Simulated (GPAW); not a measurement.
# Electron transmission: one B atom in a Cu chain

The transmission of one B atom in a Cu chain, at zero bias (PBE in GPAW, DZP basis). The grey steps count the channels that the perfect lead has open at each energy, the most that could pass. Where they leave the plot they lie above its upper end. The atoms stand where they were built, without relaxation. Both spins are treated alike.

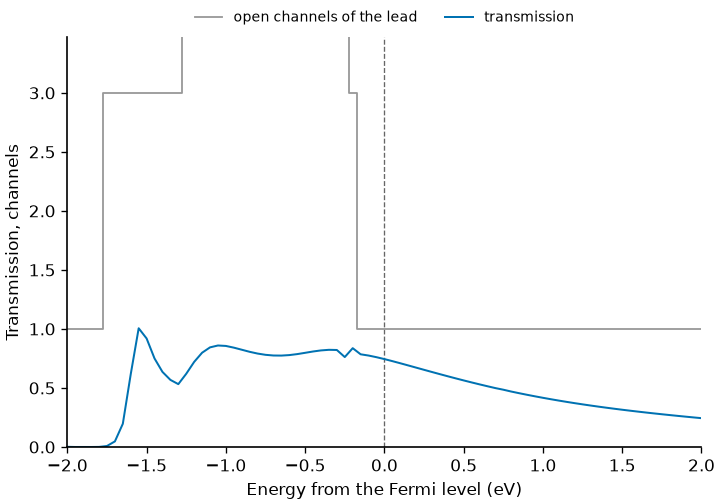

At the Fermi level the lead offers one channel for each spin, of which 0.745 gets through. That makes a conductance of 0.745 G₀ (G₀ = 2e²/h). The leads are straight, evenly spaced chains, which a free chain of such atoms needn't be.

Values given without a source come from calculations.

Run time: 38 s on 1 thread of Intel Xeon Platinum 8488C (Sapphire Rapids), shared host (GPAW, transmission, PBE, LCAO, Cu10B, 11 atoms, k-mesh 1×1×3, basis dzp, transverse mesh 1×1).
